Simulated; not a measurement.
# Ca2C (model cell, started as cuprite): phonon inputs changed

Aim: a phonon run on Ca2C (model cell, started as cuprite) at the usual settings, then tests of other inputs against it.

Main program and level: unnamed code; DFT PBEsol, scalar-relativistic, plane waves, PAW.

The structure was built from a prototype and need not be the compound's stable phase.

## (1) The structure

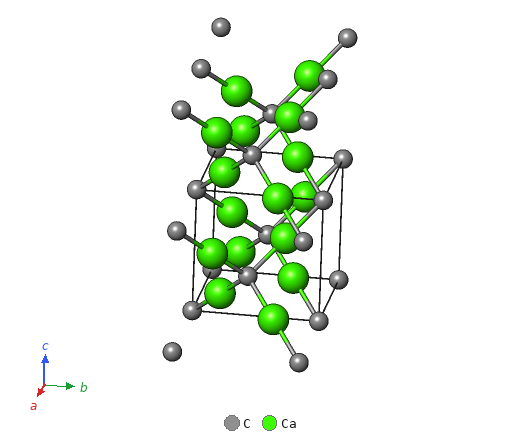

Start, viewed slightly off an axis; carbon grey, calcium green. 2×1×2 cells are drawn. Bonds to atoms that aren't drawn are left out. Some periodic images of atoms are drawn too.

## (2) Linear response at the zone centre

The cell comes from relaxations at this level that are not shown. The zone centre is the only wavevector solved here; it holds the modes that light can see, as far as symmetry allows. No field response is asked, since the mesh shows no gap.

input.yaml reads:

```yaml
crystal:
  lattice:
    - [5.4921644401, 0.0, 0.0]
    - [0.0, 5.4921644401, 0.0]
    - [0.0, 0.0, 5.4921644401]
  atoms:
    - { symbol: C, position: [0.0, 0.0, 0.0] }
    - { symbol: C, position: [0.5, 0.5, 0.5] }
    - { symbol: Ca, position: [0.25, 0.25, 0.25] }
    - { symbol: Ca, position: [0.75, 0.75, 0.25] }
    - { symbol: Ca, position: [0.75, 0.25, 0.75] }
    - { symbol: Ca, position: [0.25, 0.75, 0.75] }
kpoints:
  mp_grid: { grid: [6, 6, 6] }
hamiltonian:
  xc: pbesol
scf:
  occupations: { method: methfessel_paxton, width: 0.15 }
output:
  eigenvalues: true
phonons:
  method: dfpt
```

Started as:

```sh
> dft run input.yaml --threads 8 --pin off --max-ram 14336MiB --backend cpu --events-out ev --progress --plain --runs-dir out
```

Numbers of over 12 decimals in the logs are rounded to 6 here.

The log of the run:

```text
Engine: dft, aarch64-unknown-linux-gnu
Pseudopotentials: kind: paw
Pseudopotential: C, paw, valence charge 4, recommended cutoff 420 eV (normal), C.paw
Pseudopotential: Ca, paw, valence charge 10, recommended cutoff 420 eV (normal), Ca.paw
Functional definition: PBEsol
  exchange = pbesol_x
  correlation = pbesol_c
Crystal: 6 atoms, lattice volume = 165.665 Å³
Basis set: ecut = 420 eV, 3239 PW (Γ), exchange–correlation on 80×80×80 points (8 copies of the dense FFT grid, shifted against one another)
Bands: 30, of which v1, the nominal top of the filled ones, is band 24 counted from 1 (23 counted from 0)
Symmetry: 48 space group operations
k-points: 68 of 216 (irreducible under 2 space group operations, time reversal used)
Non-local potential: C, projectors of the file, l = 0: 2, l = 1: 2, l = 2: 1
Non-local potential: Ca, projectors of the file, l = 0: 3, l = 1: 2, l = 2: 2
PAW form: soft (Blöchl's): semilocal exchange-correlation on the pseudo side does not see the compensation charge
PAW frozen core: C, regenerated for the run's functional, and the local potential with it (the file was generated under x = pbe(κ = 0.804, μ = 0.219515), c = pbe(β = 0.066725))
PAW frozen core: Ca, regenerated for the run's functional, and the local potential with it (the file was generated under x = pbe(κ = 0.804, μ = 0.219515), c = pbe(β = 0.066725))
PAW one-centre angular grid: C, 110 points (default); XC on 64 Gauss nodes
PAW one-centre angular grid: Ca, 110 points (default); XC on 64 Gauss nodes
Initial density: superposition of atomic densities (neutral atoms: chi_scale 0, normalization atom), corrected by the library's trained network
Initial wavefunctions: pseudopotential atomic-orbital guess
Functional: x = pbesol(κ = 0.804, μ = 0.123457), c = pbesol(β = 0.046)
SCF iter   1: F=—  HF=-7664.081245 eV  |F-HF|=—  |Δ(HF+E_count)|=         —  Δρ=3.84e-3  dr2=2.95e-2  ethr=1.77e-3  ⟨swp⟩=8.6  Hψ=9768  notcnv=0
preconditioner: auto → Kerker (q_TF=auto, 2.219 Å⁻¹)  [metal: Δε(μ)=0.035 eV  Ē_g=4.262 eV  σ=0.150 eV  W_gap=0.19  n_scr=26 (ndim 8)  ℏωp=11.5 eV  f_vac=0.000  D(μ)=5.26/eV (n_scr^D=32)]
SCF iter   2: F=—  HF=-7664.076981 eV  |F-HF|=—  |Δ(HF+E_count)|=   4.26e-3  S|Δr|=    0.00e0  Δρ=1.97e-3  dr2=7.42e-3  ethr=6.14e-5  ⟨swp⟩=2.1  Hψ=2799  notcnv=0
SCF iter   3: F=—  HF=-7664.075384 eV  |F-HF|=—  |Δ(HF+E_count)|=   1.60e-3  S|Δr|=    0.00e0  Δρ=4.10e-4  dr2=4.35e-4  ethr=1.55e-5  ⟨swp⟩=3.0  Hψ=3683  notcnv=0
SCF iter   4: F=—  HF=-7664.075311 eV  |F-HF|=—  |Δ(HF+E_count)|=   7.30e-5  S|Δr|=    0.00e0  Δρ=1.05e-4  dr2=2.38e-5  ethr=9.06e-7  ⟨swp⟩=2.0  Hψ=2433  notcnv=0
SCF iter   5: F=—  HF=-7664.075313 eV  |F-HF|=—  |Δ(HF+E_count)|=   2.81e-6  S|Δr|=    0.00e0  Δρ=3.81e-5  dr2=3.81e-6  ethr=4.96e-8  ⟨swp⟩=2.0  Hψ=2568  notcnv=0
SCF iter   6: F=—  HF=-7664.075313 eV  |F-HF|=—  |Δ(HF+E_count)|=   9.66e-9  S|Δr|=    0.00e0  Δρ=1.10e-5  dr2=3.34e-7  ethr=7.94e-9  ⟨swp⟩=2.0  Hψ=2276  notcnv=0
SCF iter   7: F=—  HF=-7664.075313 eV  |F-HF|=—  |Δ(HF+E_count)|=   4.67e-8  S|Δr|=    0.00e0  Δρ=2.69e-6  dr2=1.35e-8  ethr=6.95e-10  ⟨swp⟩=2.0  Hψ=2905  notcnv=0
SCF iter   8: F=—  HF=-7664.075313 eV  |F-HF|=—  |Δ(HF+E_count)|=   4.51e-9  S|Δr|=    0.00e0  Δρ=5.25e-7  dr2=4.95e-10  ethr=2.81e-11  ⟨swp⟩=2.4  Hψ=2682  notcnv=0
SCF iter   9: F=—  HF=-7664.075313 eV  |F-HF|=—  |Δ(HF+E_count)|=  2.47e-10  S|Δr|=    0.00e0  Δρ=1.31e-7  dr2=2.74e-11  ethr=1.03e-12  ⟨swp⟩=3.0  Hψ=3434  notcnv=0
SCF iter  10: F=-7664.075313 eV  HF=-7664.075313 eV  |F-HF|=4.55e-12  |Δ(HF+E_count)|=  1.09e-11  S|Δr|=    0.00e0  Δρ=1.62e-8  dr2=5.44e-13  ethr=1.00e-12  ⟨swp⟩=7.2  Hψ=8730  notcnv=0
SCF 1 converged in 10 iterations: F = -7664.075313 eV  dr2 = 5.44e-13
  greatest PAW one-centre occupation: 0.996 electrons in one spin orbital (limit 2), on the Ca atom at site 4 (counted from 0), in its partial waves of l = 0
DFPT response loops at Γ: preconditioner auto → Kerker (q_TF=auto, 2.219 Å⁻¹) (partly filled bands, converged f_vac=0.000); β = 1.00, the filter's whole step (`scf.mixing.beta` (0.50) is not read by the response loops under this deck's `scf.mixing.preconditioner`; to damp them name `kerker` or `kerker_dos`, under which they read `scf.mixing.beta`, and type it under 1.00, their step now; both keys bind the ground state too); Broyden in place of MSR1
SCF converged after 10 iterations
Stability not checked: this state was not tested for a lower state beside it, because cold or Methfessel-Paxton smearing, or corrected tetrahedra, fill the levels in a way that the test cannot read (fill_not_monotonic; see scf.lower_state_search)
Free energy (F): -7664.075313 eV
Harris-Foulkes:  -7664.075313 eV  (|F-HF|=4.55e-12)
Internal energy: -7664.067025 eV  (E = F + TS)
E sigma→0 (E₀):  -7664.073241 eV
Entropy (-TS):   -0.008288 eV (-1.381 meV/atom)
Fermi energy:    5.326633 eV
--- Per-component energies (eV) ---
  E_band       = -635.462745
  E_kinetic    = 1275.573761
  E_local      = -3558.274104  (includes V_loc(G=0)·N_el)
  E_nonlocal   = 314.268424
  E_hartree    = 1197.914276
  E_xc         = -633.186594
  E_vxc        = -792.613965  (∫ρ·V_xc dr)
  E_paw        = -3535.844497  (= ΣΔE_a)
  E_vpaw       = -270.245367  (= ΣTr[D̂ρ^β])
  E_aug_tail   = -0.000014  (compensation charges beyond the density's cutoff)
  E_ewald      = -2725.035655
  E_core_change = 0.517378  (= ΣΔE_core)
  E_smearing   = -0.008288  (= −TS)
  E_closure    = -0.000000  (closes the sum)
  Σ components = -7664.075313   (vs F -7664.075313, Δ=0.00e0)
--- Band table (eV; the first three rows and the last of 68) ---
  k-point 0: bands = [... 20 lower, 3.4172, 3.4175, 5.7428, 5.7428, 5.7428, 6.5342, 6.5342, 6.8359, ... 2 higher]
  k-point 1: bands = [... 20 lower, 3.5345, 3.5345, 5.4749, 5.4749, 5.5667, 6.5190, 6.5390, 6.7973, ... 2 higher]
  k-point 2: bands = [... 20 lower, 3.8674, 3.8674, 4.9360, 4.9360, 5.4437, 6.0289, 6.5625, 6.7082, ... 2 higher]
  k-point 67: bands = [... 20 lower, 3.5242, 4.3323, 4.3323, 4.3323, 5.9638, 5.9638, 5.9638, 8.3591, ... 2 higher]
--- Phonons (Γ-DFPT): 2 representative perturbations + reference, on 68 of 216 k-points (Σ response iterations 6) ---
  k mesh reduced under 2 symmetry operations, with k and −k counted as one. Each operation leaves every solved perturbation unchanged. A smaller set is not used because it would not reduce the number of displacements times k-points to solve
  ASR residual: 6.697e-6 → 0.000e0 eV/Å²; symmetrization residual: 1.478e-6 eV/Å²
  ASR residual per site (eV/Å²): 6.70e-6 6.70e-6 8.14e-7 8.14e-7 8.14e-7 8.14e-7
  Γ frequencies (cm⁻¹): -155.15 -155.15 -155.15 0.00 0.00 0.00 108.77 108.77 108.77 172.86 172.86 257.00 388.44 388.44 388.44 399.73 399.73 399.73
  non-analytic LO–TO correction: not included (Born effective charges unavailable; polar crystals: no LO–TO splitting at Γ)
```

It took 16 s on 8 threads of Arm Neoverse V1, shared host; peak memory 1.5 GiB; 1.9 min of CPU time.

This step gave:

| Property | Result |
| --- | --- |
| volume per atom | 27.61 Å³ |
| gap on the k-mesh | 0 eV |
| sum-rule residual before enforcement | 6.70e-6 eV/Å² |
| point group | m-3m |
| highest optical mode at the zone centre (no LO-TO term) | 399.7 cm⁻¹ |
| lowest optical zone-centre mode | -155.2 cm⁻¹ |

Patterns of degenerate modes are one choice out of their space. Modes at Γ, with each element's share of the kinetic energy (negative means imaginary):

| mode | frequency (cm⁻¹) | symmetry | C % | Ca % |
| --- | --- | --- | --- | --- |
| 1 | -155.2 | T1u | 30 | 70 |
| 2 | -155.2 | T1u | 30 | 70 |
| 3 | -155.2 | T1u | 30 | 70 |
| 4 | 0.0 | acoustic | 13 | 87 |
| 5 | 0.0 | acoustic | 13 | 87 |
| 6 | 0.0 | acoustic | 13 | 87 |
| 7 | 108.8 | T2u | 0 | 100 |
| 8 | 108.8 | T2u | 0 | 100 |
| 9 | 108.8 | T2u | 0 | 100 |
| 10 | 172.9 | Eu | 0 | 100 |
| 11 | 172.9 | Eu | 0 | 100 |
| 12 | 257.0 | A2u | 0 | 100 |
| 13 | 388.4 | T2g | 100 | 0 |
| 14 | 388.4 | T2g | 100 | 0 |
| 15 | 388.4 | T2g | 100 | 0 |
| 16 | 399.7 | T1u | 57 | 43 |
| 17 | 399.7 | T1u | 57 | 43 |
| 18 | 399.7 | T1u | 57 | 43 |

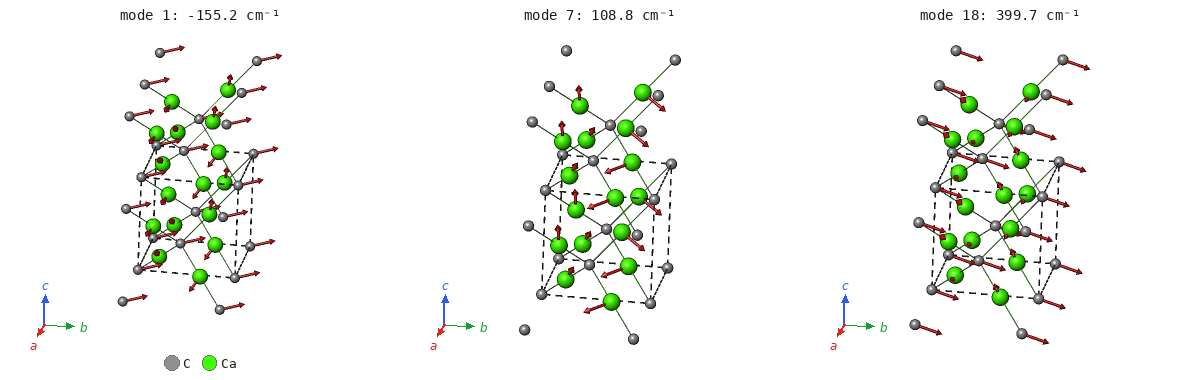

Displacement patterns of modes 1, 7 and 18 at Γ; arrows are exaggerated. Bonds to atoms that aren't drawn are left out. 2×1×2 cells are drawn. Some periodic images of atoms are drawn too.

Before it was imposed, the acoustic sum rule was missed by 6.7e-6 eV/Å². Small misses are needed for a sound result but don't prove that mesh and cutoff are converged. The lowest optical mode is imaginary, 155.2i cm⁻¹, so the energy falls along it.

## (3) Test: a typed displacement of 0.3 Å

The change under test: a typed displacement of 0.3 Å. A short step drowns in force noise and a long one picks up anharmonic terms. Against the base run the input also has finite displacements, to which this key belongs, in place of linear response, in the unit cell and a cap on SCF iterations.

input.yaml, as its differences from that of step 2:

```diff
@@ -18,2 +18,3 @@
   occupations: { method: methfessel_paxton, width: 0.15 }
+  max_iter: 90
 output:
@@ -21,2 +22,4 @@
 phonons:
-  method: dfpt
+  method: fd
+  supercell: [1, 1, 1]
+  amplitude: 0.3
```

The log of the run:

```text
[...]
Crystal: 6 atoms, lattice volume = 165.665 Å³
Basis set: ecut = 420 eV, 3239 PW (Γ), exchange–correlation on 80×80×80 points (8 copies of the dense FFT grid, shifted against one another)
Bands: 30, of which v1, the nominal top of the filled ones, is band 24 counted from 1 (23 counted from 0)
Symmetry: 48 space group operations
k-points: 20 of 216
[...]
SCF iter   1: F=—  HF=-7664.081237 eV  |F-HF|=—  |Δ(HF+E_count)|=         —  Δρ=3.83e-3  dr2=2.93e-2  ethr=1.77e-3  ⟨swp⟩=8.3  Hψ=2851  notcnv=0
[...]
SCF iter   8: F=-7664.075313 eV  HF=-7664.075313 eV  |F-HF|=7.46e-11  |Δ(HF+E_count)|=   4.11e-9  S|Δr|=    0.00e0  Δρ=5.25e-7  dr2=5.27e-10  ethr=2.08e-12  ⟨swp⟩=5.2  Hψ=2588  notcnv=0
SCF 1 converged in 8 iterations: F = -7664.075313 eV  dr2 = 5.27e-10
[...]
Symmetry: 4 space group operations
k-points: 52 of 216 (time reversal used)
[...]
iter 1 solved again at ethr=5.15e-4 eV; its pass at ethr=3.10e-3 eV (dr2=2.47e-1 eV) is discarded
SCF iter   1: F=—  HF=-7663.908695 eV  |F-HF|=—  |Δ(HF+E_count)|=         —  Δρ=8.89e-3  dr2=2.70e-1  ethr=5.15e-4  ⟨swp⟩=1.1  Hψ=8675  notcnv=0  defer=14
eigensolver tolerance schedule calibrated: the retry pair's looser diagonalisation under-reported the residual by θ = 0.09 (0.11/decade); ethr = c·dr2/N_el runs at the constant in force after the calibration composes with the one it found (an armed cap, an earlier calibration), c = 8.3e-2
[...]
SCF iter   2: F=—  HF=-7663.869306 eV  |F-HF|=—  |Δ(HF+E_count)|=   3.94e-2  S|Δr|=    0.00e0  Δρ=4.91e-3  dr2=9.77e-2  ethr=4.67e-4  ⟨swp⟩=1.0  Hψ=1540  notcnv=0  defer=14
[...]
SCF iter  11: F=-7663.847002 eV  HF=-7663.847002 eV  |F-HF|=4.55e-12  |Δ(HF+E_count)|=  1.09e-11  S|Δr|=    0.00e0  Δρ=7.10e-8  dr2=1.78e-11  ethr=1.00e-12  ⟨swp⟩=4.0  Hψ=4747  notcnv=0
SCF 2 converged in 11 iterations: F = -7663.847002 eV  dr2 = 1.78e-11
[...]
Symmetry: 2 space group operations
k-points: 68 of 216 (time reversal used)
[...]
SCF iter  11: F=-7663.903350 eV  HF=-7663.903350 eV  |F-HF|=1.36e-11  |Δ(HF+E_count)|=  2.73e-12  S|Δr|=    0.00e0  Δρ=7.83e-8  dr2=2.69e-11  ethr=1.00e-12  ⟨swp⟩=4.0  Hψ=6424  notcnv=0
SCF 3 converged in 11 iterations: F = -7663.903350 eV  dr2 = 2.69e-11
the harmonic batch is solved at displacements of 0.01875 Å and a dr2 threshold of 1.0e-9 eV too, to whose constants those of the typed 0.3 Å and 1.0e-9 eV are held (scf.occupations.method, Limitations)
SCF iter   1: F=—  HF=-7664.081237 eV  |F-HF|=—  |Δ(HF+E_count)|=         —  Δρ=3.83e-3  dr2=2.93e-2  ethr=1.77e-3  ⟨swp⟩=8.3  Hψ=2851  notcnv=0
[...]
SCF iter   8: F=-7664.075313 eV  HF=-7664.075313 eV  |F-HF|=7.46e-11  |Δ(HF+E_count)|=   4.11e-9  S|Δr|=    0.00e0  Δρ=5.25e-7  dr2=5.27e-10  ethr=2.08e-12  ⟨swp⟩=5.2  Hψ=2588  notcnv=0
SCF 4 converged in 8 iterations: F = -7664.075313 eV  dr2 = 5.27e-10
[...]
SCF iter   8: F=-7664.074402 eV  HF=-7664.074402 eV  |F-HF|=6.37e-12  |Δ(HF+E_count)|=  1.36e-10  S|Δr|=    0.00e0  Δρ=1.48e-7  dr2=6.51e-11  ethr=1.00e-12  ⟨swp⟩=4.0  Hψ=4719  notcnv=0
SCF 5 converged in 8 iterations: F = -7664.074402 eV  dr2 = 6.51e-11
[...]
SCF iter   9: F=-7664.074629 eV  HF=-7664.074629 eV  |F-HF|=5.46e-12  |Δ(HF+E_count)|=  1.82e-12  S|Δr|=    0.00e0  Δρ=8.68e-8  dr2=1.47e-11  ethr=1.00e-12  ⟨swp⟩=4.0  Hψ=6185  notcnv=0
SCF 6 converged in 9 iterations: F = -7664.074629 eV  dr2 = 1.47e-11
WARN: the harmonic batch is taken at displacements of 0.01875 Å and a dr2 threshold of 1.0e-9 eV from here on, in place of the typed 0.3 Å and 1.0e-9 eV, a step that its levels, its solves or its constants may not bear out (scf.occupations.method, Limitations); of what is allowed (1 % of a squared frequency or a pattern's product, and what the solves leave) the two part by 13.49
[...]
SCF iter   1: F=—  HF=-7664.081237 eV  |F-HF|=—  |Δ(HF+E_count)|=         —  Δρ=3.83e-3  dr2=2.93e-2  ethr=1.77e-3  ⟨swp⟩=8.3  Hψ=2851  notcnv=0
[...]
SCF iter   8: F=-7664.075313 eV  HF=-7664.075313 eV  |F-HF|=7.46e-11  |Δ(HF+E_count)|=   4.11e-9  S|Δr|=    0.00e0  Δρ=5.25e-7  dr2=5.27e-10  ethr=1.83e-12  ⟨swp⟩=5.2  Hψ=2591  notcnv=0
SCF 7 converged in 8 iterations: F = -7664.075313 eV  dr2 = 5.27e-10
[...]
SCF iter   8: F=-7664.075086 eV  HF=-7664.075086 eV  |F-HF|=1.82e-12  |Δ(HF+E_count)|=  3.09e-11  S|Δr|=    0.00e0  Δρ=7.66e-8  dr2=1.76e-11  ethr=1.00e-12  ⟨swp⟩=4.0  Hψ=4611  notcnv=0
SCF 8 converged in 8 iterations: F = -7664.075086 eV  dr2 = 1.76e-11
[...]
SCF iter   8: F=-7664.075142 eV  HF=-7664.075142 eV  |F-HF|=3.64e-12  |Δ(HF+E_count)|=  1.82e-11  S|Δr|=    0.00e0  Δρ=1.09e-7  dr2=2.23e-11  ethr=1.00e-12  ⟨swp⟩=4.3  Hψ=6256  notcnv=0
SCF 9 converged in 8 iterations: F = -7664.075142 eV  dr2 = 2.23e-11
the harmonic batch is taken at displacements of 0.009375 Å and a dr2 threshold of 8.8e-10 eV from here on, in place of 0.01875 Å and 1.0e-9 eV, a step that its levels, its solves or its constants may not bear out (scf.occupations.method, Limitations); of what is allowed (1 % of a squared frequency or a pattern's product, and what the solves leave) the two part by 0.03
SCF converged after 8 iterations
[...]
Free energy (F): -7664.075313 eV
[...]
Internal energy: -7664.067025 eV  (E = F + TS)
E sigma→0 (E₀):  -7664.073241 eV
Entropy (-TS):   -0.008288 eV (-1.381 meV/atom)
Fermi energy:    5.326634 eV
[...]
--- Band table (eV; the first three rows and the last of 20) ---
  k-point 0: bands = [... 20 lower, 3.4172, 3.4175, 5.7428, 5.7428, 5.7428, 6.5342, 6.5342, 6.8359, ... 2 higher]
  k-point 1: bands = [... 20 lower, 3.5345, 3.5345, 5.4749, 5.4749, 5.5667, 6.5190, 6.5390, 6.7973, ... 2 higher]
  k-point 2: bands = [... 20 lower, 3.8674, 3.8674, 4.9360, 4.9360, 5.4437, 6.0289, 6.5625, 6.7082, ... 2 higher]
  k-point 19: bands = [... 20 lower, 3.5242, 4.3323, 4.3323, 4.3323, 5.9638, 5.9638, 5.9638, 8.3591, ... 2 higher]
--- Phonons: 2 displaced members + reference (amplitude 0.009375 Å, Σ member SCF iterations 16) ---
  symmetry images taken by strict's conditions (phonons.symmetry_images: auto; settled by no image being taken that strict refuses)
  ASR residual: 1.622e-4 → 0.000e0 eV/Å²; symmetrization residual: 1.867e-5 eV/Å²
  largest component of a force at the reference: 1.2e-18 eV/Å
  ASR residual per site (eV/Å²): 9.54e-5 9.54e-5 1.62e-4 1.62e-4 1.62e-4 1.62e-4
[...]
density of states and harmonic sums: on the 11×11×11 q-mesh, interpolated from the force constants of a 1×1×1 supercell (no non-analytic term)
  largest difference from the sums on the solved wave vectors: F 6.90e-1 eV, S 9.41e-4 and C_V 2.71e-4 eV/K
  zero-point energy: 0.206599 eV/cell   skipped modes (ω ≤ 0): 176, of them read as no rigid motion or as one in doubt: 173 (3.077e0 modes/cell left out, lowest -155.15 cm⁻¹)   left out of the sums: 1.71e-1 of the cell's modes: C_V's classical limit lies that fraction below 3 k_B per atom; for a crystal, a wire or a layer, F and S can be off by more, and a phonons.interpolated_qmesh denser along its periods is the remedy for the sampling
```

Wall time 25 s (8 threads); peak memory 0.68 GiB; 3.2 min of CPU time.

This step gave:

```yaml
sum_rule_residual_before_enforcement: 1.62e-4 eV/Å²
```

(Part 1 of 2 ends here.)

[Logs are printed without paths, hosts, clocks, repeated set-up lines and the standing remarks that a program may print on its own settings, such as how far it seeks lower states.]

[Hosts, paths, dates, database ids (printed as entryN), source tags and the programs' standing remarks are cut or masked in the printed files.]
